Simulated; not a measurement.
# Na on Cu(100): the work function

The potential energy of an electron, averaged over planes parallel to the surface, for a clean slab of Cu(100) and one with Na on its upper face (PBE). Zero is each slab's Fermi level.

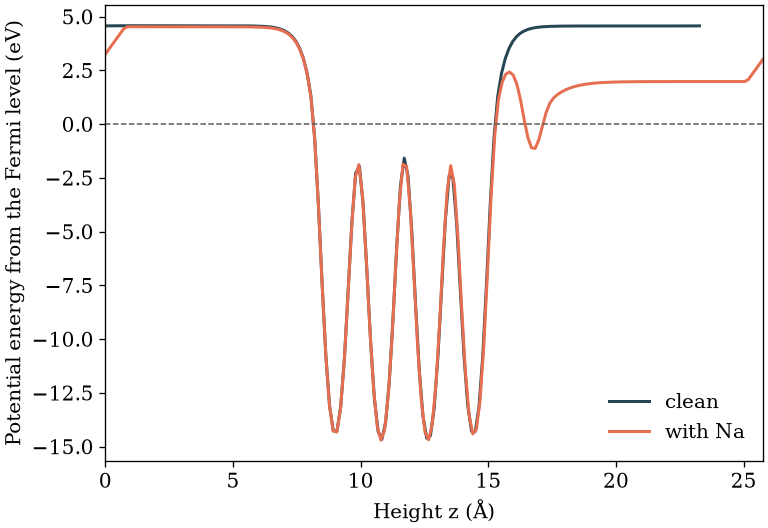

There is one Na atom to 26.1 Å² of surface. Na lowers the work function of the covered face from 4.57 to 1.98 eV; the bare lower face of the same slab stays at 4.53 eV. A drop means that the layer carries a dipole with its positive end outwards, of 0.37 e Å for each adsorbate. The slopes at the cell's edges are the counter-step of the dipole correction.

Unless a measurement is named, the values are calculated.

Wall times of the underlying runs (PBE, cutoff 420 eV), all on 4 threads of Arm Neoverse V1, shared host:

| run | formula | atoms | k-mesh | wall time |
| --- | --- | --- | --- | --- |
| relaxation of atoms | Cu | 4 | 12×12×1 | 21 s |
| relaxation of atoms and DOS | NaCu16 | 17 | 6×6×1 | 3.8 min |
